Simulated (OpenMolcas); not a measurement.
# CdHClO (SMILES [OH][Cd][Cl]) at 6 levels

Wanted: a comparison of 6 runs (HF/ANO-R1, HF/ANO-RCC-VDZP, B2PLYP/3-21G, r2SCAN/def2-SVP, SVWN5/def2-SVPD, MP2/def2-SV(P)) of CdHClO. 

The results are computed with OpenMolcas 26.06.

9 further runs of the same task are left out: 2 that didn't finish, 7 set aside as unsound or not needed.

## Step 1: The structure to begin with

The species is CdHClO (4 atoms), meant as a singlet with charge 0. SMILES: `[OH][Cd][Cl]`. The shape is that of a PBE0-D4/def2-TZVP optimisation.

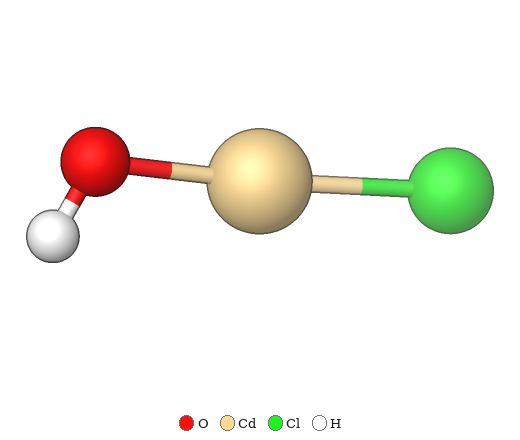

The structure, seen from a chosen angle (oxygen red, cadmium orange, chlorine green, hydrogen white).

## Step 2: Energy and forces at HF/ANO-R1 (sfX2C, PCM benzene) (run 1)

The input, run.input:

```
>>> EXPORT MOLCAS_PRINT=2
&GATEWAY
Coord
4
angstrom
O       -0.942700       0.761800      -0.794900
Cd       0.513700      -0.131900       0.165500
Cl       2.287000      -1.071400       1.210400
H       -1.802500       0.381100      -0.601200
Basis=ANO-R1
Group=NoSym
RF-Input
PCM-Model
Solvent=benzene
End of RF-Input
&SEWARD
&SCF
NoFermi
PrOrbitals=1 1
&ALASKA
```

Run with:

```
$ export MOLCAS_MEM=1860
$ pymolcas run.input > run.log
```

Output:

```text
--- Start Module: gateway ---
[...]
--- Stop Module: gateway /rc=_RC_ALL_IS_WELL_ ---
[...]
      Basis functions           77
[...]
--- Start Module: scf ---
[...]
       Convergence after  11 Iterations
[...]
::    Total SCF energy                              -6127.8790444207
[...]
      Total spin, S                                     0.0000000000
[...]
      Total electronic charge=   74.000000
      Total            charge=   -0.000000
[...]
      Dipole Moment (debye):
      Origin of the operator (angstrom)=    0.7330   -0.2407    0.2885
                   X= -2.1127E+00               Y= -5.3992E-01               Z=  1.4674E-01           Total=  2.1855E+00
      Quadrupole Moment (debye*angstrom):
[...]
--- Stop Module: scf /rc=_RC_ALL_IS_WELL_ ---
[...]
--- Start Module: alaska ---
[...]
 *              Molecular gradients               *
 **************************************************
  Irreducible representation: a
 ------------------------------------------------------------------------------------------
                              X                       Y                       Z
 ------------------------------------------------------------------------------------------
  O1                1.59671069204368E-02    3.64087705089844E-03   -7.41911269997786E-04
  CD2               7.74198704829310E-03   -5.29030671452890E-03    5.40789062257652E-03
  CL3              -1.28503339741570E-02    7.20792064549869E-03   -7.90745898598288E-03
  H4               -9.48902772308635E-03   -5.58587841511615E-03    3.35531460326255E-03
 ------------------------------------------------------------------------------------------
--- Stop Module: alaska /rc=_RC_ALL_IS_WELL_ ---
[...]
```

Run time: 69 s. Hardware: 1 thread of Intel Xeon 6975P-C (Granite Rapids), shared host; peak memory 0.48 GiB.

## Step 3: Energy and one-electron properties at HF/ANO-RCC-VDZP (DKH2, Cholesky decomposition) (run 2)

The input, job.inp:

```
&gateway
coord
4
angstrom
O       -0.942700       0.761800      -0.794900
Cd       0.513700      -0.131900       0.165500
Cl       2.287000      -1.071400       1.210400
H       -1.802500       0.381100      -0.601200
basis
ANO-RCC-VDZP
group
NoSym
&seward
medium
&scf
thresholds
1e-07 0.0001 0.0001 0.001
iterations
100
core
prorbitals
1 2
&localisation
pipek-mezey
```

Run with:

```
$ export MOLCAS_MEM=1860
$ pymolcas job.inp > job.log
```

Output:

```text
--- Start Module: gateway ---
[...]
--- Stop Module: gateway /rc=_RC_ALL_IS_WELL_ ---
[...]
      Basis functions           80
[...]
--- Start Module: scf ---
[...]
       Convergence after  14 Iterations
[...]
::    Total SCF energy                              -6126.7719770067
[...]
      Total spin, S                                     0.0000000000
[...]
      Total electronic charge=   74.000000
      Total            charge=   -0.000000
[...]
      Dipole Moment (debye):
      Origin of the operator (angstrom)=    0.7330   -0.2407    0.2885
                   X= -1.7848E+00               Y= -5.6756E-01               Z=  2.1552E-01           Total=  1.8852E+00
      Quadrupole Moment (debye*angstrom):
[...]
--- Stop Module: scf /rc=_RC_ALL_IS_WELL_ ---
[...]
--- Start Module: localisation ---
[...]
--- Stop Module: localisation /rc=_RC_ALL_IS_WELL_ ---
[...]
```

It took 29 s on 1 thread of Intel Xeon 6975P-C (Granite Rapids), shared host; peak memory 0.25 GiB.

Atomic charges (e):

```
atom  Mulliken  program's own
  O1    -0.778         -1.042
 Cd2    +1.320         +1.423
 Cl3    -0.625         -0.696
  H4    +0.084         +0.315
```

Runs 3 to 5 aren't shown in full; the table further down has their settings and results.

## Step 4: Energy and forces at MP2/def2-SV(P) (core potential) (run 6)

The input, coord.xyz:

```xyz
4

O     -0.942700     0.761800    -0.794900
Cd     0.513700    -0.131900     0.165500
Cl     2.287000    -1.071400     1.210400
H     -1.802500     0.381100    -0.601200
```

The input, calc.input:

```
* CdClHO MP2
>>> EXPORT MOLCAS_PRINT=2
&GATEWAY
BASLIB = $CurrDir
COORD = coord.xyz
BASIS = def2-SVP
GROUP = NoSym
&SEWARD
&SCF
PRORBITALS = 1 2
&MBPT2
FROZEN = 6
GRDT
&ALASKA
```

The basis set def2-SV(P) is read from a file made from the Basis Set Exchange's data (not shown).

Run with:

```
$ export MOLCAS_MEM=1860
$ pymolcas calc.input > calc.log
```

Output:

```text
--- Start Module: gateway ---
[...]
--- Stop Module: gateway /rc=_RC_ALL_IS_WELL_ ---
[...]
      Basis functions           58
[...]
       Convergence after  11 Iterations
[...]
::    Total SCF energy                               -701.6011441440
[...]
      Total spin, S                                     0.0000000000
[...]
      Total electronic charge=   46.000000
      Total            charge=   -0.000000
[...]
--- Start Module: mbpt2 ---
[...]
WARNING!
Default frozen orbitals as non valence orbitals is overwritten by user input.
Default values:   6
[...]
       Reference weight ( Cref**2 )         =        0.88043
::    Total MBPT2 energy                             -702.0288296991
[...]
      Dipole Moment (debye):
      Origin of the operator (angstrom)=    0.7330   -0.2407    0.2885
                   X= -1.9078E+00               Y= -4.7461E-01               Z=  1.1978E-01           Total=  1.9696E+00
      Quadrupole Moment (debye*angstrom):
[...]
      Total MBPT2 calculations                           0.49      0.71
--- Stop Module: mbpt2 /rc=_RC_ALL_IS_WELL_ ---
--- Start Module: alaska ---
[...]
 *              Molecular gradients               *
 **************************************************
  Irreducible representation: a
 ------------------------------------------------------------------------------------------
                              X                       Y                       Z
 ------------------------------------------------------------------------------------------
  O1               -4.35330645840182E-03   -6.24313310724034E-03    4.59509140759629E-03
  CD2              -5.14515467346932E-04   -5.16516640954201E-04    3.57431686487608E-04
  CL3              -6.37453036092950E-03    3.52860411963363E-03   -3.88272434429915E-03
  H4                1.12423522866538E-02    3.23104562854581E-03   -1.06979874976898E-03
 ------------------------------------------------------------------------------------------
--- Stop Module: alaska /rc=_RC_ALL_IS_WELL_ ---
[...]
```

Run time: 4.2 s. Hardware: 1 thread of Intel Xeon 6975P-C (Granite Rapids), shared host; peak memory 0.39 GiB.

## Step 5: All runs side by side

```csv
run,level,integral approximation,task,energy (Eh),dipole moment (D) of the reference,HOMO energy (eV),LUMO energy (eV),wall time
1,"HF/ANO-R1 (sfX2C, PCM benzene)",none,gradient,-6127.879044,2.19,-11.45,2.34,69 s
2,"HF/ANO-RCC-VDZP (DKH2, Cholesky decomposition)",CD medium,properties,-6126.771977,1.89,-12.07,1.17,29 s
3,B2PLYP/3-21G,none,energy,-5974.866938,2.84,-9.15,-0.87,6.3 s
4,r2SCAN/def2-SVP (core potential),none,gradient,-703.585212,1.90,-6.75,-2.25,16 s
5,SVWN5/def2-SVPD (core potential),none,gradient,-701.311256,1.64,-7.15,-3.10,16 s
6,MP2/def2-SV(P) (core potential),none,gradient,-702.028830,1.95,-11.74,1.23,4.2 s
```

## Step 6: Summary of results

| quantity | value |
| --- | --- |
| run 6: total energy | -702.02883 Eh |
| run 6: dipole moment (mean-field density) | 1.95 D |
| run 6: HOMO energy (Hartree–Fock orbitals) | -11.74 eV |
| run 6: LUMO energy (Hartree–Fock orbitals) | 1.23 eV |
| run 6: HOMO–LUMO gap (Hartree–Fock orbitals) | 12.97 eV |
| run 6: correlation energy (6 core orbitals frozen) | -427.7 mEh |
| run 6: largest force on an atom | 0.604 eV/Å |

**Reading.** Over runs 1, 2, 3, 4, 5 the dipole moment (its size) runs from 1.64 D (SVWN5/def2-SVPD) to 2.84 D (B2PLYP/3-21G). The two ends differ in method and basis and core potential. A double hybrid's value is that of its SCF part. Over runs 1, 2, 3, 4, 5 the HOMO–LUMO gap runs from 4.05 eV (SVWN5/def2-SVPD) to 13.79 eV (HF/ANO-R1). The two ends differ in method and basis and solvent and Hamiltonian and core potential. For B2PLYP the log adds the whole second-order term; the table takes 0.27 of it, as the functional is defined. Totals of different functionals can't be ranked against each other. Some runs of one species differ in core potentials or relativity; totals across that change don't compare. In run 3 relativity is left out where basis or elements ask for it. All runs together took 2.3 min, the longest 69 s.
